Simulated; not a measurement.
Input

```
crystal:
  periodic: [false, false, false]
  atoms:
    - {symbol: Al, position_ang: [-0.850781, -0.206859, 0.523454]}
    - {symbol: O, position_ang: [0.315352, 0.626046, -0.344303]}
    - {symbol: C, position_ang: [1.543140, 0.290580, -0.927831]}
    - {symbol: S, position_ang: [-2.606594, 0.881794, 1.198379]}
    - {symbol: H, position_ang: [-2.160305, 2.022971, 0.644396]}
    - {symbol: O, position_ang: [-0.638912, -1.849871, 0.849790]}
    - {symbol: H, position_ang: [2.342931, 0.895187, -0.487969]}
    - {symbol: H, position_ang: [1.514348, 0.498327, -2.002377]}
    - {symbol: H, position_ang: [1.797214, -0.766378, -0.789815]}
    - {symbol: H, position_ang: [-1.256394, -2.391697, 1.336377]}
basis:
  gaussian: {orbitals: def2-TZVPP}
hamiltonian: {xc: pbe0, dispersion: d4}
output: {orbitals: {seedname: orbitals}}
```

Run with:

```sh
dft run in.yaml --threads 4 --pin off --events-out ev --progress --plain --max-ram 9574MiB
```

The reactant side of a reaction path; geometry: PBE0-D4/def2-TZVP.

These are results of RKS PBE0-D4/def2-TZVPP, not measurements.

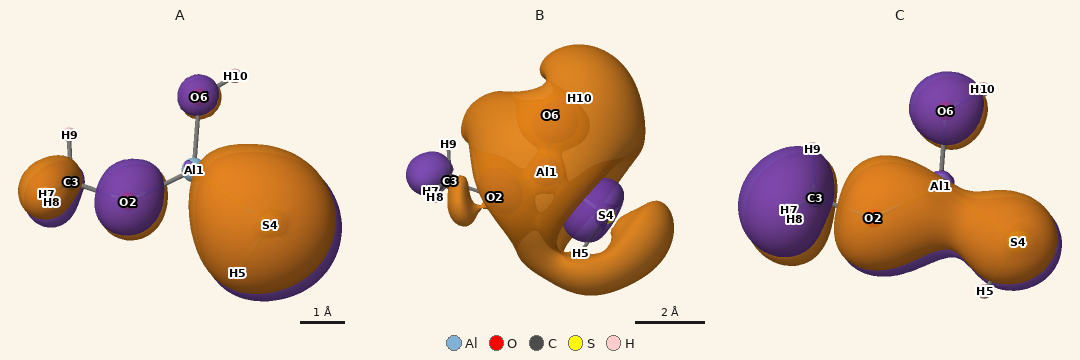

CH5AlO2S. Three frontier orbitals at ±0.05 Å⁻³ᐟ² (orange and purple are the two phases), in no order.

### Which picture is the HOMO−1, the HOMO and the LUMO?

C is the HOMO−1 (−8.30 eV). It lies mainly on O2 (about 50 %), C3 (about 15 %), Al1 (about 10 %), H8 (about 5 %), H7 (about 5 %) and S4 (about 5 %). A is the HOMO (−7.63 eV). Its weight (Hirshfeld) is mainly on S4 (about 75 %) and O2 (about 5 %); largely a lone pair of S4. B is the LUMO (−0.38 eV). It lies mainly on Al1 (about 50 %), S4 (about 15 %), O6 (about 10 %) and H10 (about 10 %).

### What is the HOMO–LUMO gap?

7.25 eV between the orbital energies.

Run time: the PBE0-D4/def2-TZVPP run behind this (10 atoms in its input) took 6 s of wall time on 4 threads of Intel Xeon at 2.5 GHz. The host was shared, and the program was a development build.
